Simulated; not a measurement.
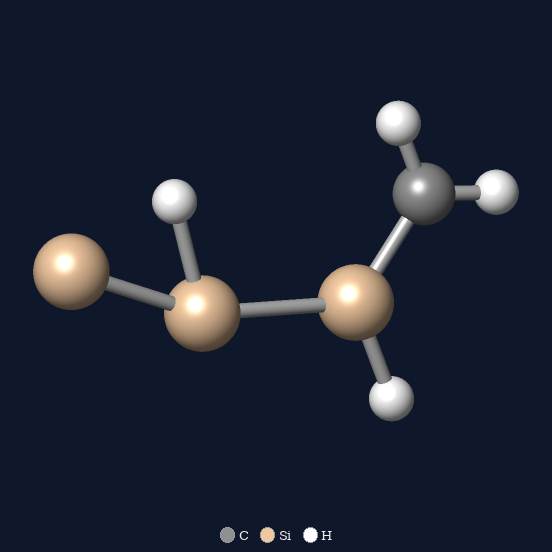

The geometry was computed by an optimisation with PBE0-D4/def2-TZVP. No frequency run is at hand to confirm it as a minimum. Properties computed with RKS PBE0-D4/def2-TZVP.

**What is the dispersion correction?**

−20.1 kJ/mol.

**Give the dipole moment at this level.**

0.87 D.

Timing: a run of the PBE0-D4/def2-TZVP calculation behind this (8 atoms in its input) took 58 s of wall time on 2 threads of Intel Xeon Platinum 8259CL. The host was shared, and the program was a development build.
